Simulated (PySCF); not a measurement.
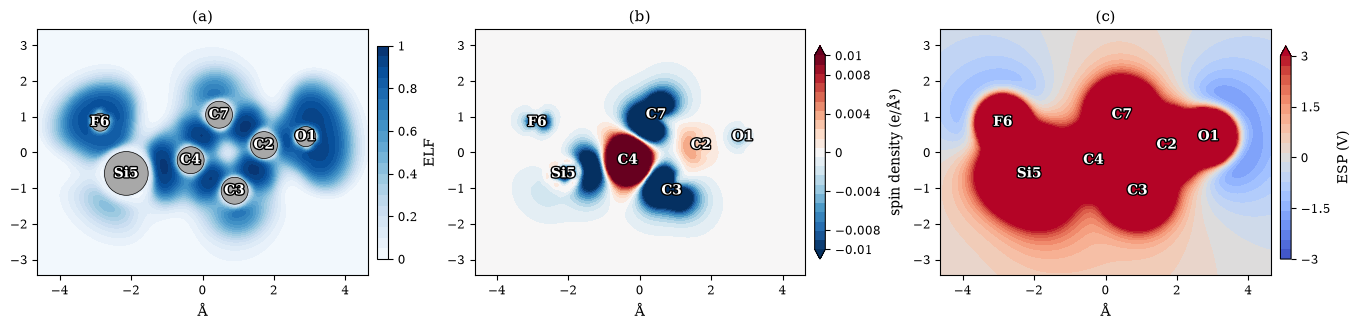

Figure. C4H6FOSi (SMILES O=C1C[C]([SiH2]F)C1) (doublet). (a) ELF; (b) spin density (α minus β); (c) electrostatic potential on the plane of atoms C3, C4 and C7. Grey discs cover the atomic cores in the ELF map.

Geometry: GFN2-xTB.

The calculation used UKS B3LYP, pcH-1 on C F H O Si, non-relativistic, mean-field spin-orbit, GIAO (PySCF).

```yaml
atoms:
  - { symbol: O, position_ang: [-3.0091, 0.0051, -0.6807] }
  - { symbol: C, position_ang: [-1.8459, 0.0140, -0.4099] }
  - { symbol: C, position_ang: [-0.8327, 1.1118, -0.1284] }
  - { symbol: C, position_ang: [0.1985, 0.0375, 0.0500] }
  - { symbol: Si, position_ang: [1.9996, 0.0568, 0.4309] }
  - { symbol: F, position_ang: [2.4380, -1.4921, 0.5106] }
  - { symbol: C, position_ang: [-0.7910, -1.0603, -0.2170] }
  - { symbol: H, position_ang: [-0.6694, 1.8036, -0.9582] }
  - { symbol: H, position_ang: [-1.0523, 1.7163, 0.7551] }
  - { symbol: H, position_ang: [2.8229, 0.6229, -0.6331] }
  - { symbol: H, position_ang: [2.3135, 0.6076, 1.7452] }
  - { symbol: H, position_ang: [-0.9801, -1.7440, 0.6142] }
  - { symbol: H, position_ang: [-0.5963, -1.6787, -1.0964] }
```

Q: Describe what can be read from this map.

A:
- Atoms in the plane: O, C, Si and F.
- C–O (1.19 Å): the ELF peaks at about 0.85 between the atoms; a short, multiple covalent bond.
- C–C (1.50 Å): the ELF peaks at about 0.95 between the atoms: a covalent bond.
- Si–F (1.61 Å): the ELF peaks at about 0.85 in the valence shell of F, 0.5 Å from its nucleus, and is about 0.50 at the midpoint.
- C–Si (1.84 Å): the ELF peaks at about 0.95 between the atoms (localised, covalent bonding).
- The ELF also peaks beside O1 and F6, away from the bonds: non-bonding electrons, paired or unpaired.
- The unpaired spin (1 electron) lies mostly on C4 (about 0.6), in electrons by Hirshfeld's partition.
- Outside the dense part of the molecule the potential is most negative (−1.8 V) near O1.

Time and hardware: the PySCF run behind this (13 atoms in its input) needed 52 s of wall time on one thread of Arm Neoverse V2, with a peak memory of 0.95 GiB. The host was shared with other jobs, which can slow a run.
